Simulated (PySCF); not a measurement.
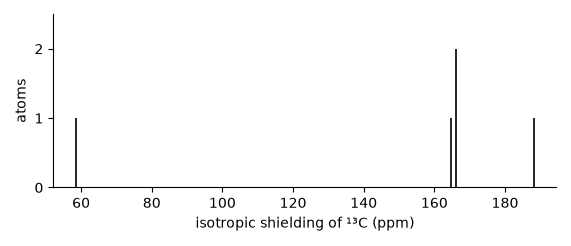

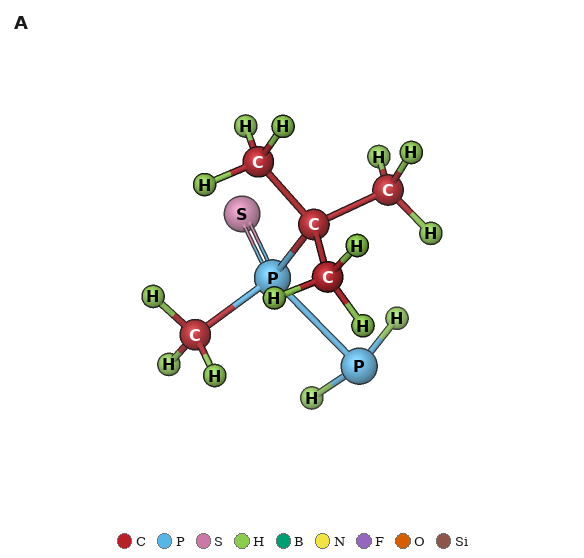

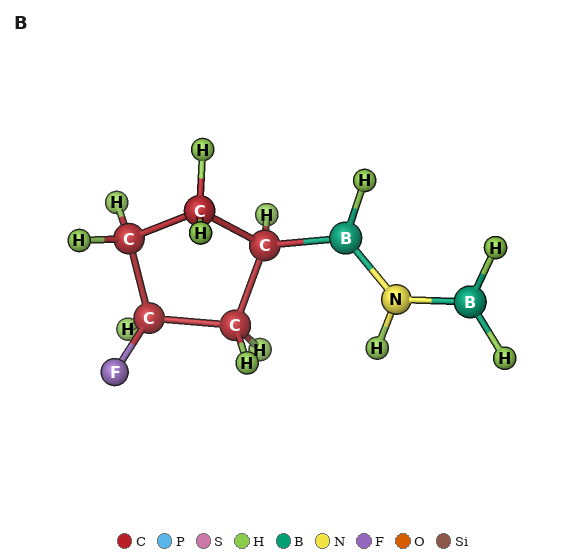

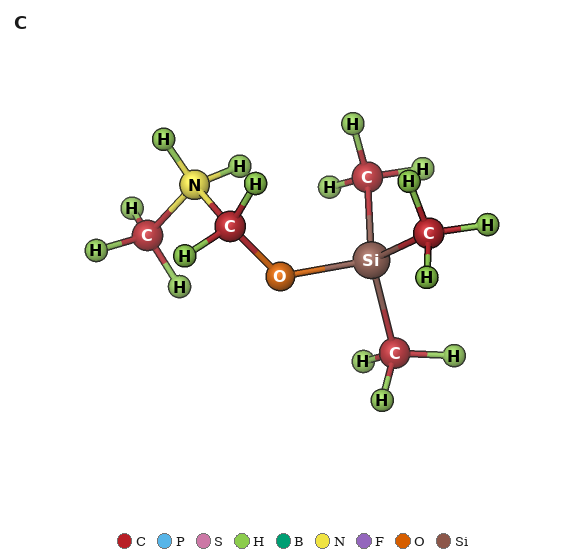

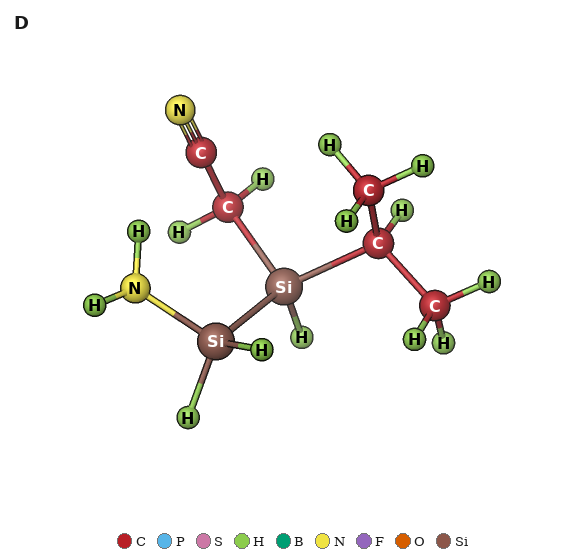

The sticks are computed shieldings of one of the molecules, for one fixed geometry (GFN2-xTB) with near-equal lines merged to their mean. Low shielding means a high chemical shift. Method: GIAO PBE0/pcSseg-1 NMR shielding, non-relativistic, gas phase (PySCF 2.14.0).

**Which molecule gives this pattern?**

D, `CC(C)[Si@H](CC#N)[SiH2]N`. Its 5 C atoms give lines at 58.6, 164.8, 166.1 (2 atoms), 188.1 ppm.

The geometry is semi-empirical. Around B, Si such bond lengths and angles can be off by a tenth of an ångström or more and by several degrees, and values that hang on the shape move with them.

Run times: 4 timed runs behind this (PBE0/pcSseg-1 NMR shielding; inputs of 21 to 24 atoms) took 37 to 68 s of wall time each, on one thread of various Arm Neoverse and Intel Xeon processors. The hosts were shared, so the times are rough.
